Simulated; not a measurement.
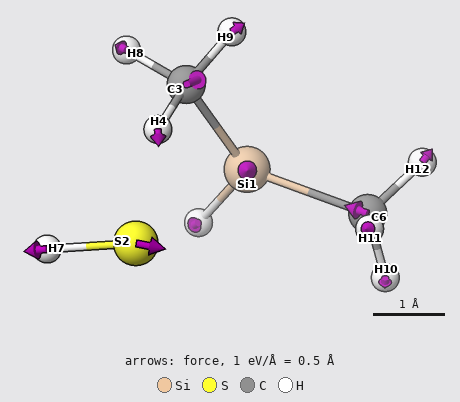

Starting geometry of C$_{2}$H$_{8}$SSi with the computed forces as purple arrows. Style: ball-and-stick. Shown at a tilt.

The reaction that was planned forms S2–H4 and breaks Si1–S2, C3–H4 (atoms numbered from 1 in input order).

Theory: RKS PBE0-D4/def2-SVP.

The input:
```yaml
crystal:
  periodic: [false, false, false]
  atoms:
    - {symbol: Si, position_ang: [-0.009900, 0.572300, 0.811900]}
    - {symbol: S, position_ang: [1.542500, -1.574100, -1.535500]}
    - {symbol: C, position_ang: [0.227100, 1.107500, -0.929400]}
    - {symbol: H, position_ang: [0.749000, 0.203200, -1.435000]}
    - {symbol: H, position_ang: [1.019300, 0.752800, 1.826800]}
    - {symbol: C, position_ang: [-1.406500, -0.610100, 1.274500]}
    - {symbol: H, position_ang: [2.778300, -1.095400, -1.555800]}
    - {symbol: H, position_ang: [0.875300, 1.970200, -1.059600]}
    - {symbol: H, position_ang: [-0.699600, 1.271800, -1.474700]}
    - {symbol: H, position_ang: [-1.239900, -1.076100, 2.243800]}
    - {symbol: H, position_ang: [-1.459000, -1.403700, 0.531000]}
    - {symbol: H, position_ang: [-2.376500, -0.118400, 1.302100]}
basis:
  gaussian: {orbitals: def2-SVP}
hamiltonian: {xc: pbe0, dispersion: d4}
relax: {f_tol: 0.04, max_steps: 150, escape_saddle: false, constraints: [{distance: [1, 3]}, {distance: [0, 1]}, {distance: [2, 3]}]}
```

Run as
```bash
dft run in.yaml --threads 4 --pin off --events-out ev --progress --plain --max-ram 9574MiB
```

### Is this structure relaxed? If not, where do the atoms go?

It isn't relaxed: the largest force vector, on Si1, is 2.00 eV/Å. The final displacements have little in common with the starting forces (cosine between the two patterns 0.00). The energy falls by 3.38 kcal/mol in 15 accepted moves (16 points after the start). The largest force component left free by the constraints goes from 0.76 to 0.015 eV/Å. The line search rejected the trial step at point 3 of the run, counted from 0. The forces were under the threshold at step 5 (counted from 0), but the run went on from there. The largest move after the best rigid fit is that of H11, 0.62 Å. By element the largest moves are H 0.62 Å, S 0.20 Å, Si 0.16 Å, C 0.10 Å. Some distances before and after: Si1–C6 1.887 → 1.850 Å, Si1–C3 1.837 → 1.807 Å, Si1–H5 1.457 → 1.485 Å, S2–H7 1.325 → 1.353 Å. Among the angles between lasting bonds that change: Si1–C3–H4 104.1° → 98.5°, C3–Si1–C6 120.7° → 123.5°, H8–C3–H9 109.2° → 111.5°. Among other motions, groups turn about Si1–C6 by about 30°.

Time and hardware: the PBE0-D4/def2-SVP run behind this (12 atoms in its input) needed 67 s (wall time) on 4 threads of Intel Xeon at 2.5 GHz. The host was shared, and the program was a development build.
